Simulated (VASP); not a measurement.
# Converging a slab model of Li(100), part 5 of 5

Wanted: the error that each setting leaves in the work function or ionisation potential of Li(100).

VASP 6.6.1, plane waves and PAW; the level of theory is named at each step.

So far, highest filled level below the vacuum (eV): step 2 (the base run, PBEsol) 3.04; step 3 (another mesh, mesh points along a 2, k-mesh 2×2×1, PBEsol) 3.50; step 13 (another smearing width, SIGMA 0.02, PBEsol) 3.01; step 14 (another smearing width, SIGMA 0.4, PBEsol) 3.05; step 16 (another level, functional LDA, disp none) 3.10.

## (20) Another level, functional r2SCAN, disp none

This step: r2SCAN; plane waves and PAW (Li) (VASP 6.6.1).

INCAR

```
SYSTEM = Li
PREC = Normal
ENCUT = 350
EDIFF = 1E-06
NELM = 120
ISMEAR = 1
SIGMA = 0.1
LREAL = .FALSE.
ALGO = Normal
METAGGA = R2SCAN
LASPH = .TRUE.
NBANDS = 10
LORBIT = 11
LWAVE = .FALSE.
LCHARG = .FALSE.
KPAR = 4
IDIPOL = 3
LDIPOL = .TRUE.
DIPOL = 0.5 0.5 0.5
LVHAR = .TRUE.
LVACPOTAV = .TRUE.
```

POSCAR

```
Li
1.0
    3.4900000000      0.0000000000      0.0000000000
    0.0000000000      3.4900000000      0.0000000000
    0.0000000000      0.0000000000     28.4700000000
Li
7
Direct
    0.0000000000      0.0000000000      0.3161222339
    0.5000000000      0.5000000000      0.3774148226
    0.0000000000      0.0000000000      0.4387074113
    0.5000000000      0.5000000000      0.5000000000
    0.0000000000      0.0000000000      0.5612925887
    0.5000000000      0.5000000000      0.6225851774
    0.0000000000      0.0000000000      0.6838777661
```

KPOINTS

```
Automatic mesh
0
Gamma
7 7 1
0 0 0
```

PAW data sets: Li (PBE family, release 64).

The run is started by

```console
> mpirun -np 4 vasp_std
```

What it wrote:

```text
[banner, memory and clock lines left out]
running    4 mpi-ranks, on    1 nodes
[...]
[... a notice as in an earlier step ...]

 LDA part: xc-table for (None), standard interpolation
 POSCAR, INCAR and KPOINTS ok, starting setup
[...]
entering main loop
       N       E                     dE             d eps       ncg     rms          rms(c)
DAV:   1    -0.831085037945E+01   -0.83109E+01   -0.13605E+03   200   0.279E+02
DAV:   2    -0.165270319480E+02   -0.82162E+01   -0.80677E+01   296   0.367E+01
DAV:   3    -0.168788788304E+02   -0.35185E+00   -0.33029E+00   244   0.768E+00
DAV:   4    -0.168923674361E+02   -0.13489E-01   -0.13472E-01   308   0.190E+00
[...]
DAV:  21    -0.156499559899E+02   -0.38380E-05   -0.64885E-07   210   0.461E-03    0.249E-04
DAV:  22    -0.156499570583E+02   -0.10684E-05   -0.38269E-07   194   0.313E-03    0.711E-05
DAV:  23    -0.156499571001E+02   -0.41769E-07   -0.23419E-08   192   0.113E-03
 [... a notice as in an earlier step ...]

   1 F= -.15649957E+02 E0= -.15651242E+02  d E =0.385451E-02
```

The job ended after 12 s (4 MPI ranks of Intel Xeon 6975P-C (Granite Rapids), shared host; peak memory 0.74 GiB).

OUTCAR, selected parts (step 20):

```text
  Total       -0.5274475     -0.5274475     -0.2804323      0.0000000      0.0000000     -0.0000000
  in kB       -2.4369774     -2.4369774     -1.2956875      0.0000000      0.0000000     -0.0000000
  external PRESSURE =      -2.0565474 kB  Pullay stress =       0.0000000 kB

 POSITION                                       TOTAL-FORCE (eV/Angst)
 -----------------------------------------------------------------------------------
      0.00000      0.00000      9.00000        -0.000000     -0.000000     -0.054841
      1.74500      1.74500     10.74500        -0.000000      0.000000      0.118498
      0.00000      0.00000     12.49000         0.000000      0.000000      0.007427
      1.74500      1.74500     14.23500        -0.000000     -0.000000      0.000000
      0.00000      0.00000     15.98000        -0.000000     -0.000000     -0.007427
      1.74500      1.74500     17.72500        -0.000000     -0.000000     -0.118498
      0.00000      0.00000     19.47000         0.000000      0.000000      0.054841
 -----------------------------------------------------------------------------------
    total drift:                               -0.000000     -0.000000      0.000000

  FREE ENERGIE OF THE ION-ELECTRON SYSTEM (eV)
  ---------------------------------------------------
  free  energy   TOTEN  =       -15.6499571001 eV

  energy  without entropy=      -15.6538116083  energy(sigma->0) =      -15.65124194

[... 2 parts as in an earlier step ...]

[... 1 further part left out ...]
[key lines of the parts left out:]
E-fermi :  -1.4474
```

Against the base run its depth below the vacuum changes by -0.03 eV.

## (21) The series together

Times are for 4 MPI ranks of Intel Xeon 6975P-C (Granite Rapids), shared host. Results by setting:

```csv
no.,functional,highest filled level below the vacuum (eV),time,memory (GiB)
1,LDA,3.097,3.2 s,0.61
2,PBE,3.014,4.2 s,0.7
3,RPBE,2.972,4.2 s,0.7
4,optB88-vdW,3.105,41 s,1.6
5,r2SCAN,3.001,12 s,0.74
```

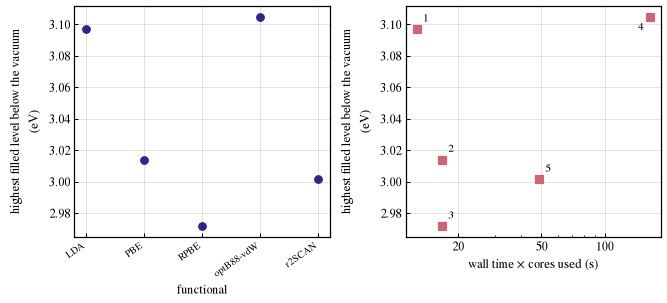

The series as plots; the last panel sets the first result against cost, with the runs numbered as in the table.

## (22) All runs together

This step: slab, study of settings, base PBEsol; plane waves and PAW (VASP 6.6.1).

This step runs nothing: it gathers the runs above.

This step gave:

```
highest filled level below the vacuum : 3.036 eV
```

Energies of other functionals are not comparable and are left out. All runs:

```csv
change from the base run,level below the vacuum (eV),shift (eV),energy change (meV/atom),core seconds
base,3.036,0,0,16.8
mesh 2 x 2,3.498,0.463,103.6,7.2
mesh 4 x 4,3.075,0.039,18.1,10.4
mesh 10 x 10,3.032,-0.003,0.1,23.2
vacuum 5 A,-,-,-9.6,7.2
vacuum 8 A,-,-,-0.5,9.6
vacuum 24 A,3.036,0,0,18.4
cutoff 210 eV,3.036,0,0.8,8.8
cutoff 280 eV,3.036,0,0,12
smearing 0.02 eV,3.014,-0.021,0.2,16.8
smearing 0.4 eV,3.047,0.012,1.8,16.8
LDA,3.097,0.061,-,12.8
PBE,3.014,-0.022,-,16.8
RPBE,2.972,-0.064,-,16.8
optB88-vdW,3.105,0.069,-,164
r2SCAN,3.001,-0.034,-,48.8
```

## (23) Summary of results

```yaml
highest_filled_level_below_the_vacuum: 3.04 eV
```

**Reading.** The base run puts the highest filled level 3.04 eV below the vacuum at the upper face. Among the meshes tried the largest shift is 0.46 eV (mesh 2 x 2, at 0.43 times the cost). The vacuum widths shift it by about 0.01 eV or less. The lower cutoffs shift it by about 0.01 eV or less. Among the smearing widths the largest shift is -0.02 eV (smearing 0.02 eV, at 1 times the cost). With vacuum 5 A and vacuum 8 A no flat vacuum forms, so no level is given there, and the line on vacuum widths holds for the others alone. The functionals span 0.13 eV, from RPBE to optB88-vdW. The program warns that it found no field-free region at its default tolerance, also in runs whose level could not be checked against a flat part of the potential; that adds doubt to those levels. The thickness of the slab was not varied, and the small cell can't reconstruct. Costs come from a shared host, and the base run also writes a finer density of states, so small ratios mean little. All runs hold the atoms as cut and share one family of PAW data sets, so relaxation and each functional's own lattice are left out. LASPH is on in the runs with optB88-vdW and r2SCAN and off in those with LDA, PBE, PBEsol and RPBE, so these rows differ in more than the functional.

[Lines on the potential files, build, host, timing and source positions are cut from VASP's logs without a mark.]

[Logs are printed without paths, hosts, clocks, repeated set-up lines and the standing remarks that a program may print on its own settings, such as how far it seeks lower states.]

[Hosts, paths, dates, database ids (printed as entryN), source tags and the programs' standing remarks are cut or masked in the printed files.]

[Runs that stopped without an error message from VASP are left out.]

[In band tables of VASP the shares of atoms and orbitals are scaled to a sum of 1 inside the atoms' spheres.]
